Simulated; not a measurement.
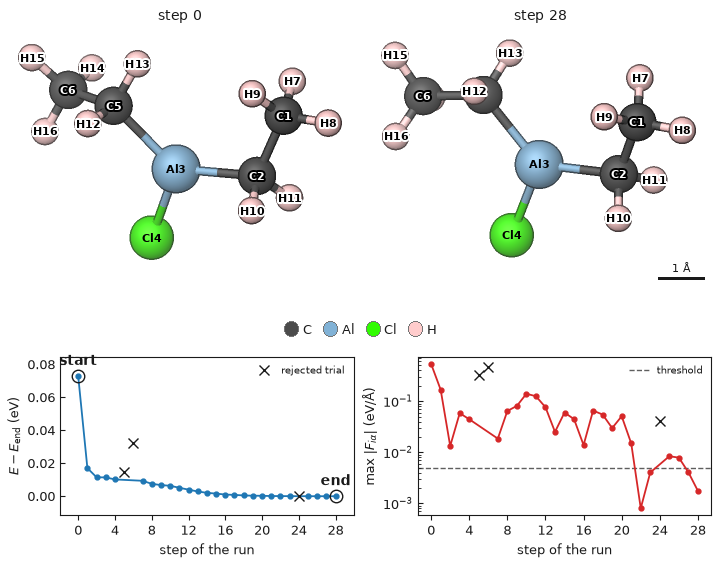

First and last geometry of a relaxation of C₄H₁₀AlCl, with the history of the run. The picture is a ball-and-stick view, seen at a tilt.

The start comes from PBE-D4/def2-SVP.

These are results of RKS PBE0-D4/def2-TZVP, not measurements. (force threshold 0.005 eV/Å; at most 150 steps)

### Read the history and describe the run.

It converged. The energy falls by 0.073 eV in 25 accepted moves (28 points after the start). Largest force component: 0.53 eV/Å at the start, 0.0018 eV/Å at the end. The line search rejected the trial steps at points 5, 6, 24 of the run, counted from 0. The forces were under the threshold at step 22 (counted from 0), but the run went on from there. The largest move after the best rigid fit is that of H13, 0.94 Å. Largest moves by element: H 0.94 Å, C 0.41 Å, Al 0.17 Å, Cl 0.05 Å. Among the contacts that change: Al3–Cl4 2.138 → 2.115 Å, C2–H10 1.116 → 1.097 Å, C1–H7 1.111 → 1.094 Å, Al3–C5 1.969 → 1.953 Å. Among other motions, groups turn about Al3–C5 by about 30°, C2–Al3 by about 25°. The run took 3.2 min on 4 threads of Arm Neoverse V1, on a shared host.

```csv
step,"E − E(0), eV","largest force component, eV/Å",note
0,0.0000,0.5345,
1,-0.0559,0.1677,
2,-0.0615,0.0133,
3,-0.0615,0.0582,
4,-0.0628,0.0443,
5,-0.0581,0.3208,rejected
6,-0.0404,0.4760,rejected
7,-0.0636,0.0185,
8,-0.0654,0.0643,
9,-0.0662,0.0808,
10,-0.0666,0.1397,
11,-0.0678,0.1250,
12,-0.0690,0.0761,
13,-0.0701,0.0251,
14,-0.0709,0.0598,
15,-0.0714,0.0445,
16,-0.0719,0.0138,
17,-0.0722,0.0654,
18,-0.0725,0.0547,
19,-0.0726,0.0297,
20,-0.0727,0.0507,
21,-0.0728,0.0149,
22,-0.0729,0.0008,
23,-0.0729,0.0040,
24,-0.0728,0.0401,rejected
25,-0.0729,0.0084,
26,-0.0730,0.0078,
27,-0.0730,0.0041,
28,-0.0730,0.0018,
```
